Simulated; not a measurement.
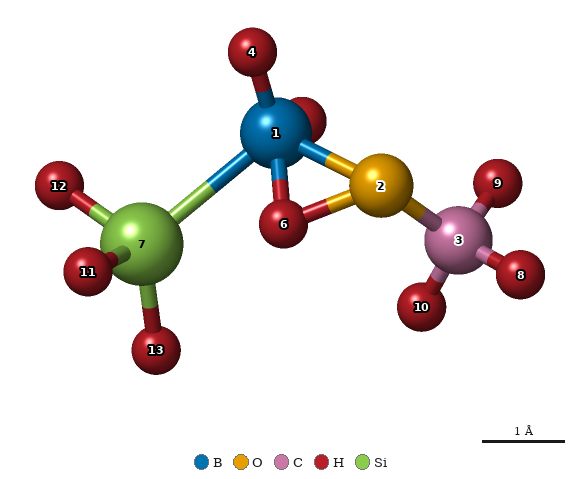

This is the input geometry for a constrained relaxation of CH9BOSi. Style: ball-and-stick. Shown face on.

The reaction that was planned forms B1–Si7, O2–H6 and breaks B1–O2, H6–Si7 (atoms numbered from 1 in input order).

The calculation used RKS PBE0-D4/def2-SVP.

Input
```yaml
crystal:
  periodic: [false, false, false]
  atoms:
    - {symbol: B, position_ang: [-0.783600, -0.176100, 0.605900]}
    - {symbol: O, position_ang: [0.565900, 0.684900, 1.031700]}
    - {symbol: C, position_ang: [0.803600, 1.831500, 0.264800]}
    - {symbol: H, position_ang: [-1.202200, -0.625500, 1.613300]}
    - {symbol: H, position_ang: [-1.518800, 0.545200, 0.025300]}
    - {symbol: H, position_ang: [0.477400, -0.386200, 0.323400]}
    - {symbol: Si, position_ang: [-0.269400, -1.744300, -0.731500]}
    - {symbol: H, position_ang: [1.743800, 2.270100, 0.607300]}
    - {symbol: H, position_ang: [-0.003500, 2.558900, 0.399900]}
    - {symbol: H, position_ang: [0.886800, 1.605300, -0.805000]}
    - {symbol: H, position_ang: [0.598700, -2.838100, -0.273900]}
    - {symbol: H, position_ang: [-1.569000, -2.356400, -1.011300]}
    - {symbol: H, position_ang: [0.270300, -1.369300, -2.049900]}
basis:
  gaussian: {orbitals: def2-SVP}
hamiltonian: {xc: pbe0, dispersion: d4}
relax: {f_tol: 0.04, max_steps: 150, escape_saddle: false, constraints: [{distance: [0, 6]}, {distance: [1, 5]}, {distance: [0, 1]}, {distance: [5, 6]}]}
```

Launched with:
```bash
dft run in.yaml --threads 4 --pin off --events-out ev --progress --plain --max-ram 9574MiB
```

**What does the optimiser find from here?**

After 3 geometry steps the energy has fallen by 0.200 eV. The largest force component left free by the constraints goes from 1.1 to 0.024 eV/Å. The atom that moves furthest after the best rigid fit is H12 (0.22 Å). By element the largest moves are H 0.22 Å, Si 0.04 Å, O 0.02 Å, C 0.01 Å, B 0.01 Å. Among the contacts that change: B1–H6 1.309 → 1.390 Å, Si7–H12 1.464 → 1.493 Å, Si7–H11 1.469 → 1.497 Å, B1–H4 1.180 → 1.206 Å. Bond angles that change, for instance: B1–Si7–H12 102.4° → 93.0°, H5–B1–Si7 107.0° → 100.0°, H4–B1–Si7 110.0° → 103.9°. The run took 8 s on 4 threads of Arm Neoverse V1, on a shared host.

Final geometry:

```xyz
13

B    -0.7905   -0.1696    0.6099
O     0.5641    0.6746    1.0528
C     0.7998    1.8232    0.2714
H    -1.2388   -0.7548    1.5649
H    -1.5117    0.4824   -0.1120
H     0.5509   -0.3788    0.3132
Si   -0.2372   -1.7243   -0.7277
H     1.7567    2.2660    0.5871
H    -0.0085    2.5602    0.4145
H     0.8600    1.5898   -0.8079
H     0.6252   -2.8415   -0.2275
H    -1.6411   -2.2152   -0.8634
H     0.2710   -1.3120   -2.0752
```

After the run, drawn alike:

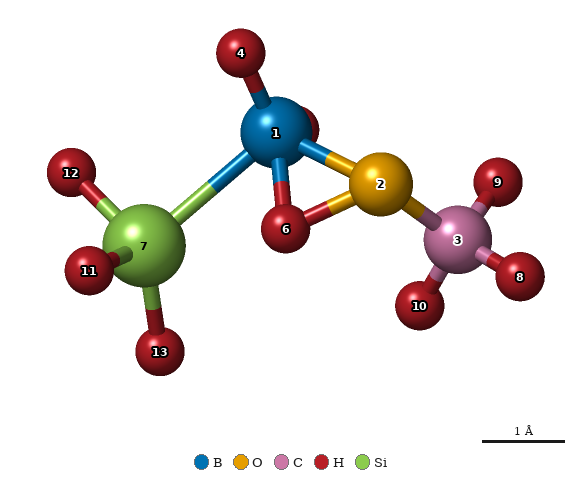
